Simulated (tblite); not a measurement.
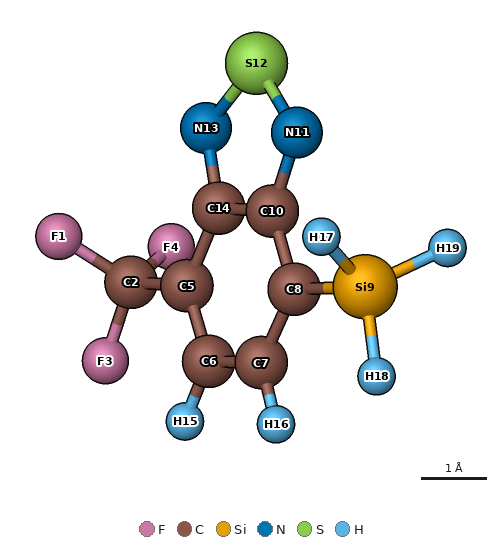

*The structure as given in the input (ball-and-stick view, seen at a tilt; atoms are numbered from 1 in the order of the input).*

Bond lengths as drawn: C–C 1.37 to 1.50 Å, C–F 1.34 Å, C–H 1.08 Å, C–N 1.33 Å, C–Si 1.89 Å, H–Si 1.46 to 1.47 Å and N–S 1.60 Å.

# Run report: C₇H₅F₃N₂SSi, frequency calculation

System: C₇H₅F₃N₂SSi.
Method: GFN2-xTB harmonic vibrations, gas phase (tblite 0.8.0).

It belongs to a series of runs on one base structure; here: H replaced by SiH3.

The input
```
{"job": {"kind": "ir", "xc": "GFN2-xTB", "basis": "xTB"}, "charge": 0, "multiplicity": 1}
F     -3.570511    -0.259257     0.889795
C     -2.965056    -0.422543    -0.297897
F     -3.382913    -1.609200    -0.770256
F     -3.478080     0.508046    -1.119363
C     -1.472353    -0.336367    -0.196149
C     -0.645091    -1.371008    -0.553995
C      0.754007    -1.262412    -0.448763
C      1.383725    -0.132408     0.012363
Si     3.255758     0.073122     0.175565
C      0.545578     0.936138     0.382711
N      0.935481     2.121645     0.854007
S     -0.364129     3.017945     1.137822
N     -1.488475     1.968914     0.685300
C     -0.886167     0.850430     0.284710
H     -1.074639    -2.289250    -0.925282
H      1.349691    -2.112371    -0.746219
H      3.568663     0.325163     1.580092
H      3.854130    -1.184672    -0.278531
H      3.670578     1.187336    -0.673373
```

The first line tells a small driver script what to run in tblite; the rest is the geometry in Å.

Hardware: 1 CPU thread, shared host.

Command:
```bash
OMP_NUM_THREADS=1 python <driver script> task.json out
```

The program's output
```
mode    cm-1     km/mol
  1      28.7      0.03
  2      56.6      0.17
  3      68.8      0.27
  4     111.4      0.75
  5     127.2      0.67
  6     133.7      0.32
  7     171.7      1.37
  8     227.5      1.10
  9     259.5     11.22
 10     300.0      0.49
 11     341.9      0.45
 12     436.7      2.06
 13     438.4      3.86
 14     445.9     29.20
 15     494.1     12.46
 16     494.5      6.33
 17     506.0      1.45
 18     538.8     21.39
 19     564.0     48.62
 20     579.5     41.71
 21     625.8      4.34
 22     629.5     38.49
 23     665.2     54.59
 24     735.0      0.09
 25     745.3     28.45
 26     763.2    166.32
 27     763.6    123.75
 28     782.0    486.12
 29     838.1     13.41
 30     866.8    104.93
 31     894.8     65.11
 32     911.8      0.54
 33     941.0     13.55
 34     987.1     76.14
 35    1045.7    313.04
 36    1054.2    183.18
 37    1131.6    120.06
 38    1176.0     13.61
 39    1249.5    133.74
 40    1288.3     23.12
 41    1317.1      2.20
 42    1340.8     45.82
 43    1395.4     14.35
 44    1498.6      1.24
 45    1536.1      6.38
 46    1582.0     12.92
 47    2255.0    288.03
 48    2289.3    135.53
 49    2290.4    338.47
 50    3087.0     12.68
 51    3099.9      8.03
```

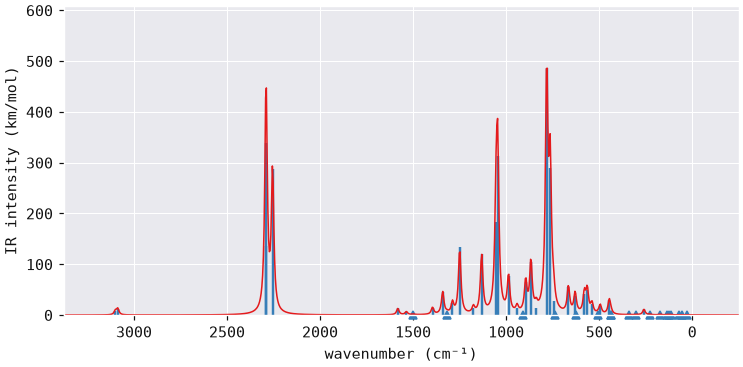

*Harmonic infrared spectrum, unscaled: sticks (degenerate modes added up, dark ones marked on the axis) with a Lorentzian envelope of 16 cm⁻¹ full width, scaled to the tallest stick.*

51 modes from 29 to 3100 cm⁻¹, none imaginary. The strongest line is at 782 cm⁻¹ (486 km/mol).

Key numbers

```tsv
quantity	value
outcome	converged
total energy	−1158.3024 eV
zero-point energy	65.9190 kcal/mol
wall time	1.1 s
peak memory	0.18 GiB
```

Hardware: one thread of Arm Neoverse V2. The machine was shared with other jobs.
